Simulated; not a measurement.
# Phonon sideband, S = 0.1

A model of a colour centre with displaced harmonic modes; the modes are chosen for illustration and stand for no material. The left panel shows three vibrations and how strongly an electronic transition excites each, the right one the spectrum that follows at 150 K. The transition without any vibration lies at 1.800 eV (dashed).

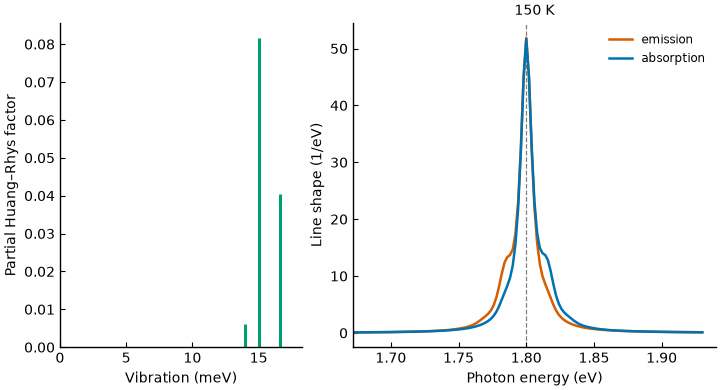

The Huang–Rhys factors add up to 0.13, the mean number of quanta that the transition leaves behind at low temperature. The mode at 15.0 meV carries the largest part of the relaxation energy, which is 0.00 eV in all. At absolute zero the zero-phonon line has a share exp(−0.13) = 0.88 of the line shape, before the factor of the photon energy that emission and absorption add; the rest makes the sideband.

Unless a measurement is named, the values are calculated.

The run (sum-sidebands (post-processing)) took 0.08 s on 1 thread of Arm Neoverse N1, shared host.
